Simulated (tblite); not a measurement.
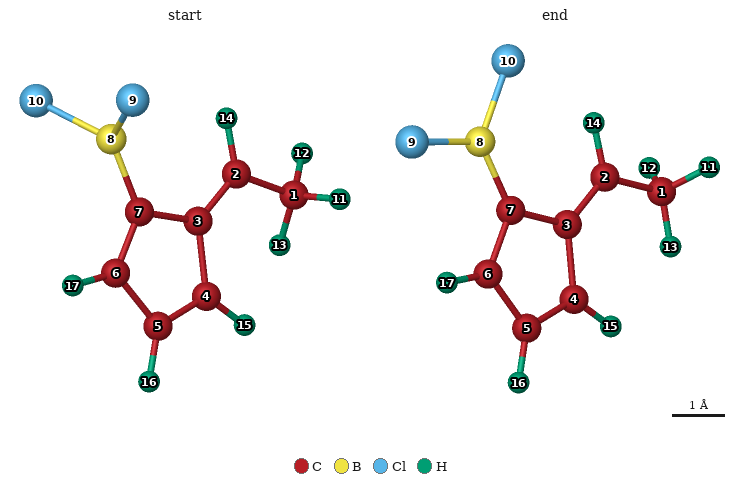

The structure of C₇H₇BCl₂ before (left) and after (right) a relaxation, at one scale.

A ball-and-stick model, seen from a free direction.

The calculation used GFN2-xTB geometry optimisation, gas phase (tblite 0.8.0). 

Question: Summarise the run.

Answer: The energy falls by 20.9 kcal/mol in 112 geometry steps. The atom that moves furthest after the best rigid fit is Cl10 (2.17 Å). By element the largest moves are Cl 2.17 Å, H 0.74 Å, C 0.17 Å, B 0.12 Å. Near-neighbour distances that change, for instance: B8–Cl9 1.869 → 1.736 Å, B8–Cl10 1.859 → 1.733 Å, C6–C7 1.324 → 1.375 Å, C1–H13 1.134 → 1.085 Å. Bond angles that change, for instance: C3–C7–B8 122.9° → 130.3°, C1–C2–C3 120.1° → 126.3°, H11–C1–H13 113.8° → 109.1°. Groups turn about C7–B8 by about 90°, C1–C2 by about 30°.

Time and hardware: the GFN2-xTB geometry optimisation behind this (17 atoms in its input) took 1.2 s on one thread of Arm Neoverse V1, with a peak memory of 0.18 GiB. The host was shared, so the time is rough.
